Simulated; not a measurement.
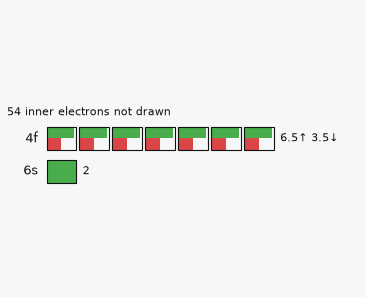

**Figure 1.** The outer shells as the input fills them: a box for each of the 2l + 1 orbitals, shaded by the share of the shell that is filled, up spin in the upper half and down spin in the lower, with the electron count at the right.

# Atomic calculation, with input and output: Dy

Dy, configuration [Xe] 4f6.5 4f3.5 6s2. Level asked for: non-relativistic Kohn-Sham, r2SCAN, spin-polarised, spherical densities, point nucleus (a radial solver).

## Input
```
Z 66
configuration [Xe] 4f6.5 4f3.5 6s2
relativity non-relativistic
functional r2scan,r2scan
spin polarised
nucleus point
```

Energies in input and log are in hartree, lengths in bohr.

Hardware: 1 CPU thread, shared host.

## Output
```
1s      1   1.0000       -1847.33496262
2s      1   1.0000        -296.74144723
2p      1   3.0000        -282.61494348
3s      1   1.0000         -65.91475068
3p      1   3.0000         -59.57030588
3d      1   5.0000         -47.77940571
4s      1   1.0000         -12.91958000
4p      1   3.0000         -10.38283111
4d      1   5.0000          -5.85507709
4f      1   6.5000          -0.30769811
5s      1   1.0000          -1.62192655
5p      1   3.0000          -0.95015105
6s      1   1.0000          -0.13271097
1s      2   1.0000       -1847.33481186
2s      2   1.0000        -296.74095324
2p      2   3.0000        -282.61443044
3s      2   1.0000         -65.84392083
3p      2   3.0000         -59.50554609
3d      2   5.0000         -47.73262594
4s      2   1.0000         -12.79296614
4p      2   3.0000         -10.25547474
4d      2   5.0000          -5.72706818
4f      2   3.5000          -0.19335462
5s      2   1.0000          -1.57532868
5p      2   3.0000          -0.91587376
6s      2   1.0000          -0.12882172
Etot -11645.122571136812
Ekin 11641.704254674734
Encl -27671.81228789387
Eh 4637.835560371659
Exc -252.85009828933434
err 3.6361193841963896e-05
it 170
```

## Outcome

| quantity | value |
| --- | --- |
| outcome | not converged |
| total energy | −11645.1226 hartree |
| kinetic energy | 11641.7043 hartree |
| electron–nucleus energy | −27671.8123 hartree |
| Hartree energy | 4637.8356 hartree |
| exchange–correlation energy | −252.850098 hartree |
| SCF iterations | 170 |
| wall time | 1.9 s |

## Diagnosis

The run did not meet its convergence test in 170 iterations, so its last values are not results.
